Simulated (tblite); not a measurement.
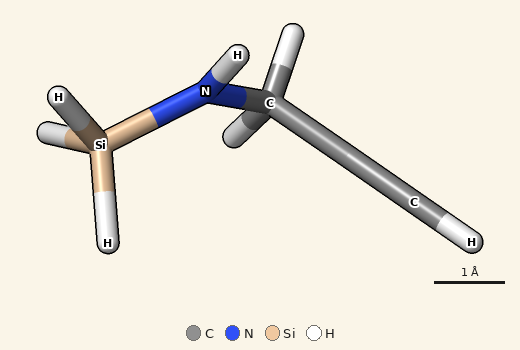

**Figure 1.** The input geometry (stick view, seen at a tilt). Bond lengths as drawn: C–C 1.20 to 1.46 Å, C–H 1.06 to 1.10 Å, C–N 1.47 Å, H–N 1.01 Å, H–Si 1.45 Å and N–Si 1.72 Å.

## Frequency calculation, with input and output: C$_{3}$H$_{7}$NSi

The run: frequency calculation of C$_{3}$H$_{7}$NSi. Method and program: GFN1-xTB, R-SCC (tblite 0.8.0).

The geometry was optimised with GFN1-xTB.

### Input file (run.py)
```python
import json
import numpy as np
from tblite.interface import Calculator
from tblite.interface import symbols_to_numbers
from ase.data import atomic_masses

symbols = list(map(str, np.loadtxt("geom.xyz", skiprows=2, usecols=0, dtype=str, ndmin=1)))
numbers = np.array(symbols_to_numbers(symbols))
positions = np.loadtxt("geom.xyz", skiprows=2, usecols=(1, 2, 3), ndmin=2) / 0.5291772

calc = Calculator("GFN1-xTB", numbers, positions, charge=0, uhf=0)
calc.set("verbosity", 0)
calc.set("accuracy", 0.01)
wfn = calc.singlepoint()
h = 0.005  # bohr
n = positions.size
H, D = np.zeros((n, n)), np.zeros((n, 3))
for a in range(n):
    g, d = [], []
    for sign in (1, -1):
        x = positions.ravel().copy()
        x[a] += sign * h
        calc.update(x.reshape(-1, 3))
        y = calc.singlepoint()
        g.append(y.get('gradient').ravel())
        d.append(y.get('dipole'))
    H[a], D[a] = (g[0] - g[1]) / (2 * h), (d[0] - d[1]) / (2 * h)
mass = np.repeat(atomic_masses[numbers], 3)
H = (H + H.T) / 2 / np.sqrt(np.outer(mass, mass))
# project out translations and rotations
com = positions - atomic_masses[numbers] @ positions / atomic_masses[numbers].sum()
T = [np.tile(v, len(numbers)) for v in np.eye(3)] + [np.cross(com, v).ravel() for v in np.eye(3)]
U, sv, _ = np.linalg.svd((np.array(T) * np.sqrt(mass)).T)
Q = U[:, (sv > 1e-3 * sv.max()).sum():]
w, V = np.linalg.eigh(Q.T @ H @ Q)
freq = np.sign(w) * np.sqrt(np.abs(w)) * 5140.487
inten = (((Q @ V).T / np.sqrt(mass)) @ D) ** 2
inten = inten.sum(axis=1) * 974.88
print(f"E = {wfn.get('energy'):.8f} Eh, max gradient {np.abs(wfn.get('gradient')).max():.2e} Eh/bohr")
print("mode   frequency/cm^-1   IR/(km/mol)")
for i, (v, s) in enumerate(zip(freq, inten), 1):
    print(f"{i:4d} {v:14.2f} {s:14.3f}")
zpe = freq[freq > 0].sum() / 2 / 219474.63
print(f"imaginary modes: {(freq < -10).sum()}, zero-point energy {zpe:.6f} Eh = {zpe * 2625.4996:.4f} kJ/mol")
out = {k: np.asarray(wfn.get(k)).tolist() for k in ("energy", "gradient", "charges", "dipole", "orbital-energies", "orbital-occupations")}
out.update(symbols=symbols, positions=(positions * 0.529177210903).tolist(), frequencies=freq.tolist(), intensities=inten.tolist(), zpe=zpe)
json.dump(out, open("results.json", "w"))
```

### File geom.xyz
```
12

C     -1.791584     1.915123     0.988356
C     -0.912855     1.100454     1.042985
C      0.171680     0.123104     1.062908
N      0.786842     0.004006    -0.271786
Si     0.615891    -1.297003    -1.381614
H     -2.571862     2.628100     0.955550
H      0.933983     0.432756     1.789093
H     -0.217282    -0.854786     1.369812
H      1.205363     0.894900    -0.511377
H      1.609260    -1.041698    -2.401437
H      0.877761    -2.530102    -0.666228
H     -0.707207    -1.374863    -1.976272
```

Run on 1 thread of Intel Xeon @ 2.70GHz, 189 GiB of memory available, shared host.

Launched with:
```bash
python run.py
```

### The program's output
```
E = -15.13305460 Eh, max gradient 6.97e-06 Eh/bohr
mode   frequency/cm^-1   IR/(km/mol)
   1          47.49          0.559
   2          85.77          2.185
   3         172.81          3.224
   4         200.21          2.384
   5         289.17          1.629
   6         428.87         86.759
   7         521.35        117.619
   8         600.79        109.930
   9         624.12        140.937
  10         647.83         30.150
  11         668.18         20.827
  12         779.27        109.911
  13         828.23        340.238
  14         859.25        395.917
  15         895.85        219.031
  16         935.42         23.532
  17         960.79          1.563
  18        1080.35         90.126
  19        1154.28         36.327
  20        1288.38         10.987
  21        1335.45        106.865
  22        1435.38          5.857
  23        2205.80        282.633
  24        2228.89        145.126
  25        2249.37        266.266
  26        2288.55         14.139
  27        2973.28         23.929
  28        2996.62         13.869
  29        3374.65          9.254
  30        3432.90          3.377
imaginary modes: 0, zero-point energy 0.085635 Eh = 224.8339 kJ/mol
```

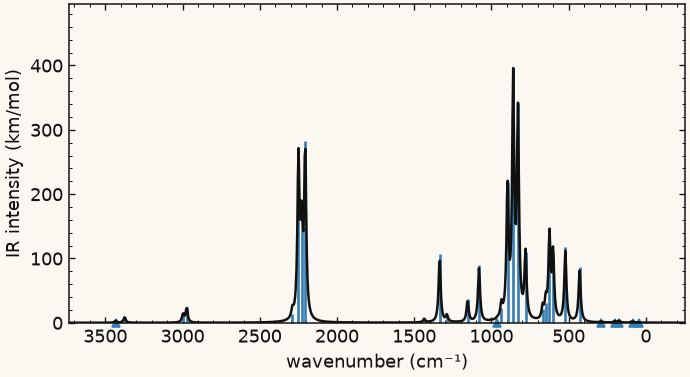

**Figure 2.** Harmonic infrared spectrum, unscaled: sticks (degenerate modes added up, dark ones marked on the axis) with a Lorentzian envelope of 16 cm⁻¹ full width, scaled to the tallest stick. 30 modes from 47 to 3433 cm⁻¹, none imaginary. The strongest line is at 859 cm⁻¹ (396 km/mol).

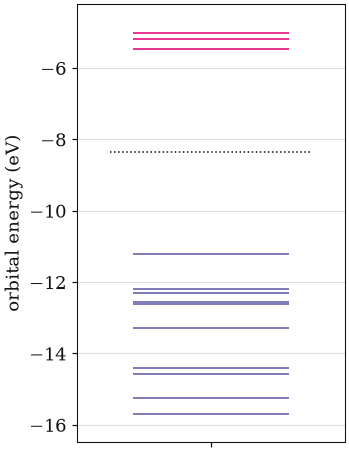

**Figure 3.** Orbital energies near the frontier; the dotted line parts filled from empty levels, and levels within 0.02 eV of each other stand side by side. Highest filled −11.21 eV, lowest empty −5.48 eV, 5.73 eV apart.

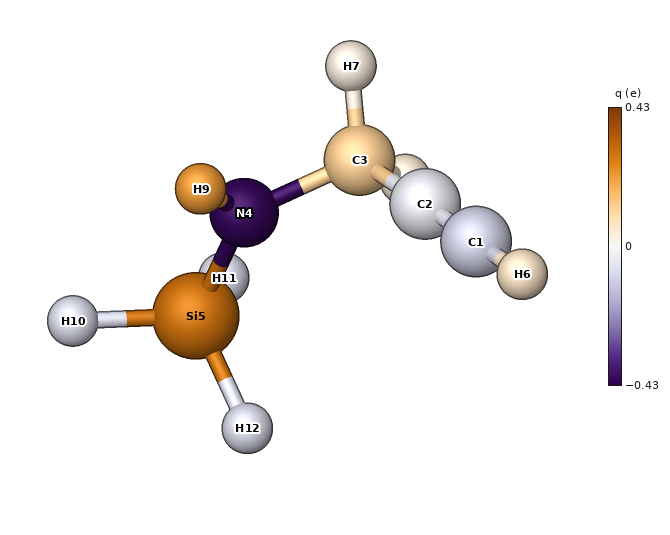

**Figure 4.** Mulliken charges, as the colour of each atom (ball-and-stick view, seen at a tilt; atoms are numbered from 1 in the order of the input). By element: C −0.10 to +0.12, N −0.41, Si +0.29 and H −0.07 to +0.22 e.

### Summary

| quantity | value |
| --- | --- |
| outcome | converged |
| total energy | −15.133055 hartree |
| basis functions | 39 |
| largest force | 0.000 eV/Å |
| HOMO | −11.21 eV |
| LUMO | −5.48 eV |
| zero-point energy | 0.085635 hartree |
| dipole moment | 1.45 D |
| wavenumbers, lowest and highest | 47 and 3433 cm⁻¹ |
| wall time | 0.75 s |
| peak memory | 0.068 GiB |
